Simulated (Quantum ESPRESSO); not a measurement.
# Collinear magnetic orders of Fe2O3 (Hematite) with Quantum ESPRESSO

Does Fe2O3 (Hematite) prefer parallel or opposed moments?

Program: Quantum ESPRESSO 7.5. Level of theory: LDA with U = 4.5 eV on Fe d (ortho-atomic projectors); plane waves with GBRV 1.5 LDA potentials, no spin-orbit coupling. Results are calculated unless marked as measured.

## (1) The starting structure

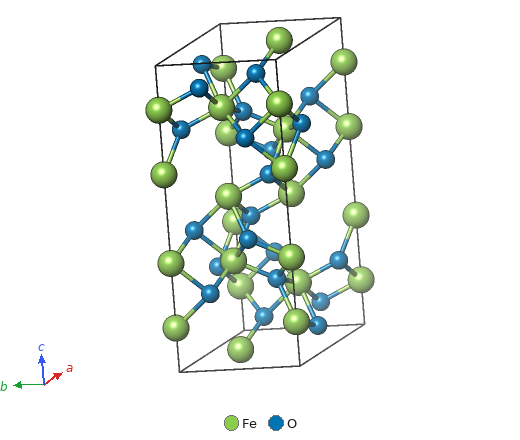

The cell as given, from a free direction (iron green, oxygen blue). This picture shows the conventional cell, with its axes. Some periodic images of atoms are drawn too.

The cell comes from the Crystallography Open Database.

## (2) Run 1, typed as ferro ++++

The signs are those of the starting moments on the seeded atoms, the atoms that are given a moment.

Contents of pw.in:

```
&CONTROL
  calculation = 'scf'
  prefix = 'pwscf'
  outdir = './tmp'
  pseudo_dir = './pseudo'
  disk_io = 'nowf'
/
&SYSTEM
  ibrav = 0
  nat = 10
  ntyp = 2
  ecutwfc = 40
  ecutrho = 280
  nbnd = 72
  occupations = 'smearing'
  smearing = 'fd'
  degauss = 0.00367493
  nspin = 2
  starting_magnetization(1) = 0.25
  starting_magnetization(2) = 0
/
&ELECTRONS
  conv_thr = 2d-08
  electron_maxstep = 150
  mixing_beta = 0.3
/
ATOMIC_SPECIES
Fe     55.8450 fe_lda_v1.5.uspp.F.UPF
O      15.9990 o_lda_v1.2.uspp.F.UPF
CELL_PARAMETERS angstrom
   2.5190000000    1.4543453281    4.5906666667
  -2.5190000000    1.4543453281    4.5906666667
   0.0000000000   -2.9086906562    4.5906666667
ATOMIC_POSITIONS crystal
Fe      0.3553000000    0.3553000000    0.3553000000
Fe      0.1447000000    0.1447000000    0.1447000000
Fe      0.6447000000    0.6447000000    0.6447000000
Fe      0.8553000000    0.8553000000    0.8553000000
O       0.5559000000    0.9441000000    0.2500000000
O       0.2500000000    0.5559000000    0.9441000000
O       0.9441000000    0.2500000000    0.5559000000
O       0.4441000000    0.0559000000    0.7500000000
O       0.7500000000    0.4441000000    0.0559000000
O       0.0559000000    0.7500000000    0.4441000000
K_POINTS automatic
6 6 6 0 0 0
HUBBARD {ortho-atomic}
U Fe-3d 4.5000
```

Command:

```
$ OMP_NUM_THREADS=1 mpirun -n 4 pw.x -nk 4 -in pw.in > pw.out
```

The log of the run:

```text
Program PWSCF v.7.5 starts

     Message from routine setup:
     using ibrav=0 with symmetry is DISCOURAGED, use correct ibrav instead

     K-points division:     npool     =       4
     Subspace diagonalization in iterative solution of the eigenvalue problem:

     G-vector sticks info
     --------------------
     sticks:   dense  smooth     PW     G-vecs:    dense   smooth      PW
     Sum        1937    1099    339                53915    23225    3907

     Using Slab Decomposition

     bravais-lattice index     =            0
     lattice parameter (alat)  =      10.2699  a.u.
     unit-cell volume          =     680.9564 (a.u.)^3
     number of atoms/cell      =           10
     number of atomic types    =            2
     number of electrons       =       100.00
     number of Kohn-Sham states=           72
     kinetic-energy cutoff     =      40.0000  Ry
     charge density cutoff     =     280.0000  Ry
     scf convergence threshold =      2.0E-08
     mixing beta               =       0.3000
     number of iterations used =            8  plain     mixing
     Exchange-correlation= SLA  PZ   NOGX NOGC
                           (   1   1   0   0   0   0   0)
     Hubbard projectors: ortho-atomic
     Hubbard parameters of DFT+U (Dudarev formulation) in eV:
     U(Fe-3d) =  4.5000

     Internal variables: lda_plus_u =T, lda_plus_u_kind = 0

     Internal variables: orbital_resolved =F, hub_pot_fix =F, apply_U = F

     celldm(1)=  10.269875  celldm(2)=   0.000000  celldm(3)=   0.000000
     celldm(4)=   0.000000  celldm(5)=   0.000000  celldm(6)=   0.000000

     crystal axes: (cart. coord. in units of alat)
               a(1) = (   0.463513   0.267609   0.844714 )
               a(2) = (  -0.463513   0.267609   0.844714 )
               a(3) = (   0.000000  -0.535219   0.844714 )

     reciprocal axes: (cart. coord. in units 2 pi/alat)
               b(1) = (  1.078719  0.622798  0.394611 )
               b(2) = ( -1.078719  0.622798  0.394611 )
               b(3) = ( -0.000000 -1.245597  0.394611 )

     PseudoPot. # 1 for Fe read from file:
     fe_lda_v1.5.uspp.F.UPF
     Pseudo is Ultrasoft + core correction, Zval = 16.0
     Generated by new atomic code, or converted to UPF format
     Using radial grid of  861 points,  6 beta functions with:
                l(1) =   0
                l(2) =   0
                l(3) =   1
                l(4) =   1
                l(5) =   2
                l(6) =   2
     Q(r) pseudized with  8 coefficients,  rinner =    1.000   1.000   1.000
                                                       1.000   1.000

     PseudoPot. # 2 for O  read from file:
     o_lda_v1.2.uspp.F.UPF
     Pseudo is Ultrasoft + core correction, Zval =  6.0
     Generated by new atomic code, or converted to UPF format
     Using radial grid of  737 points,  5 beta functions with:
                l(1) =   0
                l(2) =   0
                l(3) =   1
                l(4) =   1
                l(5) =   2
     Q(r) pseudized with  8 coefficients,  rinner =    0.900   0.900   0.900
                                                       0.900   0.900

     atomic species   valence    mass     pseudopotential
     Fe               16.00    55.84500     Fe( 1.00)
     O                 6.00    15.99900     O ( 1.00)

     Starting magnetic structure
     atomic species   magnetization
     Fe              0.250
     O               0.000

     12 Sym. Ops., with inversion, found ( 6 have fractional translation)

   Cartesian axes

     site n.     atom                  positions (alat units)
         1        Fe     tau(   1) = (  -0.0000000  -0.0000000   0.9003802  )
         2        Fe     tau(   2) = (  -0.0000000  -0.0000000   0.3666902  )
         3        Fe     tau(   3) = (   0.0000000  -0.0000000   1.6337605  )
         4        Fe     tau(   4) = (   0.0000000   0.0000000   2.1674505  )
         5        O      tau(   5) = (  -0.1799357   0.2676093   1.4782487  )
         6        O      tau(   6) = (  -0.1417886  -0.2896336   1.4782487  )
         7        O      tau(   7) = (   0.3217243   0.0220242   1.4782487  )
         8        O      tau(   8) = (   0.1799357  -0.2676093   1.0558919  )
         9        O      tau(   9) = (   0.1417886   0.2896336   1.0558919  )
        10        O      tau(  10) = (  -0.3217243  -0.0220242   1.0558919  )

     number of k points=    32  Fermi-Dirac smearing, width (Ry)=  0.0037
                       cart. coord. in units 2pi/alat
        k(    1) = (   0.0000000   0.0000000   0.0000000), wk =   0.0046296
        k(    2) = (  -0.0000000  -0.2075995   0.0657685), wk =   0.0277778
        k(    3) = (  -0.0000000  -0.4151989   0.1315370), wk =   0.0277778
        k(    4) = (   0.0000000   0.6227984  -0.1973055), wk =   0.0138889
        k(    5) = (  -0.1797864  -0.1037997   0.1315370), wk =   0.0277778
        [... 27 further k-points ...]

     Dense  grid:    53915 G-vectors     FFT dimensions: (  60,  60,  60)

     Smooth grid:    23225 G-vectors     FFT dimensions: (  48,  48,  48)

     Check: negative core charge=   -0.000041
     Generating pointlists ...
     new r_m :   0.1477 (alat units)  1.5167 (a.u.) for type    1
     new r_m :   0.1477 (alat units)  1.5167 (a.u.) for type    2

     Initial potential from superposition of free atoms

     starting charge      96.0000, renormalised to     100.0000

     STARTING HUBBARD OCCUPATIONS:

     =================== HUBBARD OCCUPATIONS ===================
     ------------------------ ATOM    1 ------------------------
     Tr[ns(  1)] (up, down, total) =   5.00000  0.00000  5.00000
     Atomic magnetic moment for atom   1 =   5.00000
     [... lines left out ...]
     ------------------------ ATOM    2 ------------------------
     Tr[ns(  2)] (up, down, total) =   5.00000  0.00000  5.00000
     Atomic magnetic moment for atom   2 =   5.00000
     [... lines left out ...]
     ------------------------ ATOM    3 ------------------------
     Tr[ns(  3)] (up, down, total) =   5.00000  0.00000  5.00000
     Atomic magnetic moment for atom   3 =   5.00000
     [... lines left out ...]
     ------------------------ ATOM    4 ------------------------
     Tr[ns(  4)] (up, down, total) =   5.00000  0.00000  5.00000
     Atomic magnetic moment for atom   4 =   5.00000
     [... lines left out ...]
     Number of occupied Hubbard levels =   20.0000

     Atomic wfc used for Hubbard projectors are orthogonalized

     Starting wfcs are   76 randomized atomic wfcs

     Self-consistent Calculation

     iteration #  1     ecut=    40.00 Ry     beta= 0.30
     Davidson diagonalization with overlap
     ethr =  1.00E-02,  avg # of iterations =  3.7

     =================== HUBBARD OCCUPATIONS ===================
     ------------------------ ATOM    1 ------------------------
     Tr[ns(  1)] (up, down, total) =   4.91954  0.24844  5.16798
     Atomic magnetic moment for atom   1 =   4.67110
     [... lines left out ...]
     ------------------------ ATOM    2 ------------------------
     Tr[ns(  2)] (up, down, total) =   4.91954  0.24844  5.16798
     Atomic magnetic moment for atom   2 =   4.67110
     [... lines left out ...]
     ------------------------ ATOM    3 ------------------------
     Tr[ns(  3)] (up, down, total) =   4.91954  0.24844  5.16798
     Atomic magnetic moment for atom   3 =   4.67110
     [... lines left out ...]
     ------------------------ ATOM    4 ------------------------
     Tr[ns(  4)] (up, down, total) =   4.91954  0.24844  5.16798
     Atomic magnetic moment for atom   4 =   4.67110
     [... lines left out ...]
     Number of occupied Hubbard levels =   20.6719

     total energy              =   -1193.53822093 Ry
     estimated scf accuracy    <       4.03027453 Ry

     total magnetization       =    20.00 Bohr mag/cell
     absolute magnetization    =    20.00 Bohr mag/cell

     iteration #  2     ecut=    40.00 Ry     beta= 0.30
     Davidson diagonalization with overlap
     ethr =  4.03E-03,  avg # of iterations =  1.5

     total energy              =   -1194.28836179 Ry
     estimated scf accuracy    <       0.25416158 Ry

     total magnetization       =    19.99 Bohr mag/cell
     absolute magnetization    =    19.99 Bohr mag/cell

     iteration #  3     ecut=    40.00 Ry     beta= 0.30
     Davidson diagonalization with overlap
     ethr =  2.54E-04,  avg # of iterations =  2.9

     total energy              =   -1194.32985889 Ry
     estimated scf accuracy    <       0.09133513 Ry

     total magnetization       =    20.00 Bohr mag/cell
     absolute magnetization    =    20.00 Bohr mag/cell

     [... further iterations left out ...]

     iteration #  8     ecut=    40.00 Ry     beta= 0.30
     Davidson diagonalization with overlap
     ethr =  1.88E-07,  avg # of iterations =  1.5

     total energy              =   -1194.34636074 Ry
     estimated scf accuracy    <       0.00001505 Ry

     total magnetization       =    20.00 Bohr mag/cell
     absolute magnetization    =    20.00 Bohr mag/cell

     iteration #  9     ecut=    40.00 Ry     beta= 0.30
     Davidson diagonalization with overlap
     ethr =  1.51E-08,  avg # of iterations =  2.0

     total energy              =   -1194.34636134 Ry
     estimated scf accuracy    <       0.00000538 Ry

     total magnetization       =    20.00 Bohr mag/cell
     absolute magnetization    =    20.00 Bohr mag/cell

     iteration # 10     ecut=    40.00 Ry     beta= 0.30
     Davidson diagonalization with overlap
     ethr =  5.38E-09,  avg # of iterations =  1.5

     total energy              =   -1194.34636262 Ry
     estimated scf accuracy    <       0.00000069 Ry

     total magnetization       =    20.00 Bohr mag/cell
     absolute magnetization    =    20.00 Bohr mag/cell

     iteration # 11     ecut=    40.00 Ry     beta= 0.30
     Davidson diagonalization with overlap
     ethr =  6.89E-10,  avg # of iterations =  1.0

     Magnetic moment per site  (integrated on atomic sphere of radius R)
     atom   1 (R=0.148)  charge= 12.8562  magn=  3.9367
     atom   2 (R=0.148)  charge= 12.8562  magn=  3.9367
     atom   3 (R=0.148)  charge= 12.8562  magn=  3.9367
     atom   4 (R=0.148)  charge= 12.8562  magn=  3.9367
     atom   5 (R=0.148)  charge=  5.3799  magn=  0.3940
     atom   6 (R=0.148)  charge=  5.3799  magn=  0.3940
     atom   7 (R=0.148)  charge=  5.3799  magn=  0.3940
     atom   8 (R=0.148)  charge=  5.3799  magn=  0.3940
     atom   9 (R=0.148)  charge=  5.3799  magn=  0.3940
     atom  10 (R=0.148)  charge=  5.3799  magn=  0.3940

     End of self-consistent calculation

     =================== HUBBARD OCCUPATIONS ===================
     ------------------------ ATOM    1 ------------------------
     Tr[ns(  1)] (up, down, total) =   4.98202  0.70577  5.68779
     Atomic magnetic moment for atom   1 =   4.27626
     [... lines left out ...]
     ------------------------ ATOM    2 ------------------------
     Tr[ns(  2)] (up, down, total) =   4.98202  0.70577  5.68779
     Atomic magnetic moment for atom   2 =   4.27626
     [... lines left out ...]
     ------------------------ ATOM    3 ------------------------
     Tr[ns(  3)] (up, down, total) =   4.98202  0.70577  5.68779
     Atomic magnetic moment for atom   3 =   4.27626
     [... lines left out ...]
     ------------------------ ATOM    4 ------------------------
     Tr[ns(  4)] (up, down, total) =   4.98202  0.70577  5.68779
     Atomic magnetic moment for atom   4 =   4.27626
     [... lines left out ...]
     Number of occupied Hubbard levels =   22.7512

     [... lines left out ...]
     the Fermi energy is    11.1737 ev

!    total energy              =   -1194.34636274 Ry
     estimated scf accuracy    <          4.0E-09 Ry
     smearing contrib. (-TS)   =      -0.00000059 Ry
     internal energy E=F+TS    =   -1194.34636215 Ry

     The total energy is F=E-TS. E is the sum of the following terms:
     one-electron contribution =    -643.19628441 Ry
     hartree contribution      =     368.46765241 Ry
     xc contribution           =    -158.54431064 Ry
     ewald contribution        =    -761.46415663 Ry
     Hubbard energy            =       0.39073713 Ry

     total magnetization       =    20.00 Bohr mag/cell
     absolute magnetization    =    20.00 Bohr mag/cell

     convergence has been achieved in  11 iterations

=------------------------------------------------------------------------------=
   JOB DONE.
=------------------------------------------------------------------------------=
```

Run time: 80 s. Hardware: 4 MPI ranks of Intel Xeon Platinum 8488C (Sapphire Rapids), shared host; peak memory 0.77 GiB.

Spin moment in the atom's sphere by atom:

| atom | spin moment in the atom's sphere (μB) |
| --- | --- |
| Fe1 | 3.94 |
| Fe2 | 3.94 |
| Fe3 | 3.94 |
| Fe4 | 3.94 |
| O5 | 0.39 |
| O6 | 0.39 |
| O7 | 0.39 |
| O8 | 0.39 |
| O9 | 0.39 |
| O10 | 0.39 |

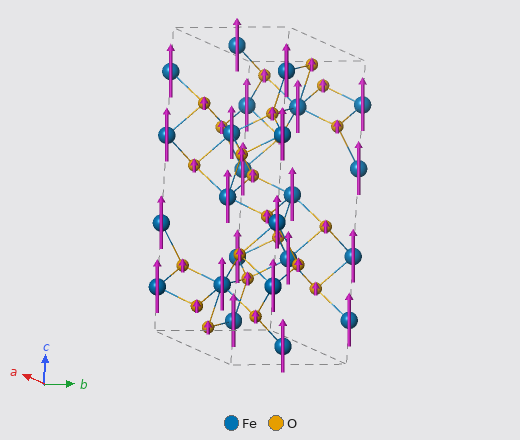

Spin moment in the atom's sphere as arrows, the longest 3.94 μB. Up and down stand for the sign. Arrows give size and sign along the axis of quantisation, drawn up and down the page. Each arrow also spans its atom, so small moments look longer than they are. Some periodic images of atoms are drawn too.

Read from the output:

| Quantity | Value |
| --- | --- |
| smearing term TS | 7.97e-6 eV |
| magnetization | 20 μB |
| absolute magnetization | 20 μB |
| final state | ferromagnetic |

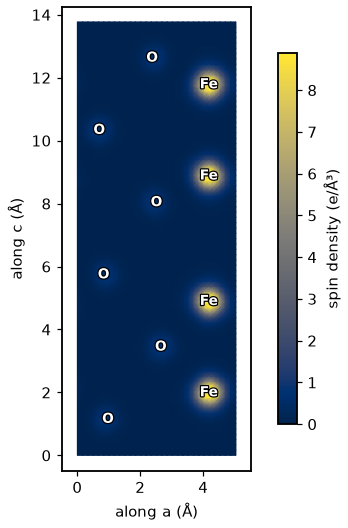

Spin density in the ac plane of the conventional cell at fractional y = 0.000, with atoms of Fe and O within 0.2 Å of it. The map starts off the cell's origin, so that atoms lie inside it.

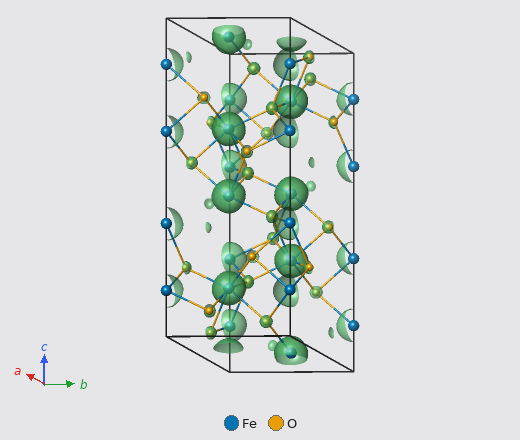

Surface of spin density = 0.64 e/Å³, which holds about 70 % of the integral of its size.

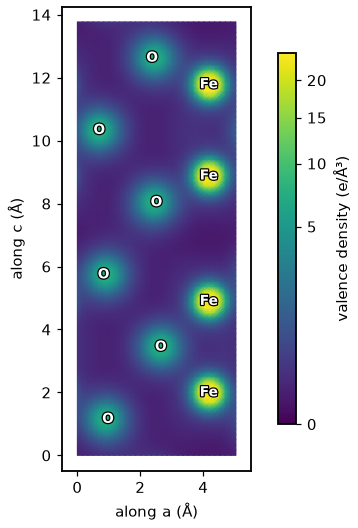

Valence density in the ac plane of the conventional cell at fractional y = 0.000, with atoms of Fe and O within 0.2 Å of it. It is the smooth field of the valence electrons, not physical close to the nuclei. The map starts off the cell's origin, so that atoms lie inside it. The colour scale is stretched toward low values.

(Part 1 of 3 ends here.)

[Logs and program files are shortened in this print: banners, set-up blocks, solver, clock and traceback lines can be left out without a mark of their own.]

[Logs are printed without paths, hosts, clocks, repeated set-up lines and the standing remarks that a program may print on its own settings, such as how far it seeks lower states.]

[Hosts, paths, dates, database ids (printed as entryN), source tags and the programs' standing remarks are cut or masked in the printed files.]

[Where a cell is said to come from a database of computed structures, the database is the Materials Project.]
